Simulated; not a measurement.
# SnF2 (SMILES [F][Sn][F]): the vertical energy of the triplet above the singlet, rung by rung

SnF2: 3 atoms, total charge 0, spin state singlet. SMILES: `[F][Sn][F]`. Geometry: a GFN2-xTB relaxation, a rough one for these elements and not checked as a minimum.

```tsv
atom	x (Å)	y (Å)	z (Å)
Sn	0.0053	-0.0076	-0.8651
F	1.6183	-0.0212	0.4431
F	-1.6236	0.0288	0.4221
```

Each level gives the vertical energy of the triplet above the singlet (eV). The values are calculated.

| level | kind | program | value (eV) | less FCI/STO-3G | CPU time (all runs) |
| --- | --- | --- | --- | --- | --- |
| BLYP/STO-3G | GGA | unnamed code | 2.23 | +0.54 | 11 s |
| PBE/STO-3G | GGA | unnamed code | 2.18 | +0.49 | 11 s |
| revPBE/STO-3G | GGA | unnamed code | 2.14 | +0.45 | 12 s |
| r2SCAN/STO-3G | meta-GGA | unnamed code | 2.05 | +0.36 | 30 s |
| B2PLYP/STO-3G | double hybrid | unnamed code | 2.03 | +0.34 | 7.1 s |
| RPA@PBE/STO-3G | RPA | unnamed code | 1.79 | +0.10 | 15 s |
| CCSD/STO-3G | coupled cluster or CI | unnamed code | 1.49 | -0.20 | 2.9 s |
| CCSDT/STO-3G | coupled cluster or CI | unnamed code | 1.65 | -0.04 | 5.1 s |
| FCI/STO-3G | exact in the basis | unnamed code | 1.69 | 0.00 | 4.7 s |

FCI/STO-3G is exact within its basis and frozen core, so for wave-function methods in that basis the difference is their error; functionals converge differently with the basis, so for them it is only a difference. All-electron rows without a relativistic Hamiltonian named are non-relativistic. Spin-orbit coupling, which can split open shells on such heavy atoms by tenths of an eV, is left out. The values span 1.49 to 2.23 eV. All rows use very small basis sets, so none should be taken for the real molecule's value. In the correlated wave-function rows the outer d shell of Sn is correlated, in sets not made for it. In so small a basis fixed costs decide the times, and correlated methods can beat functionals. CPU times are rough (shared hosts).

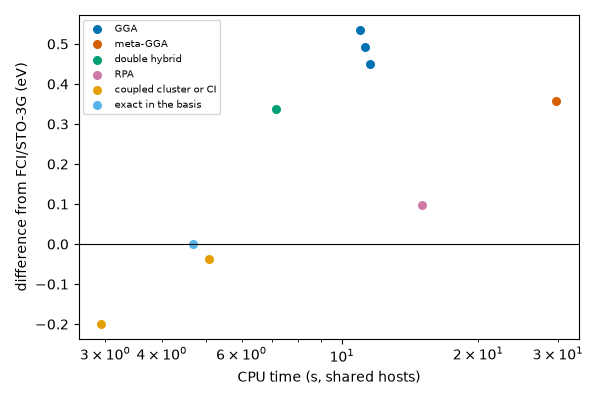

Difference from FCI/STO-3G against processor time, one point a level.

Hardware used for the timed runs behind this: one thread of Arm Neoverse V1. The machines were shared with other jobs. The program was a development build.
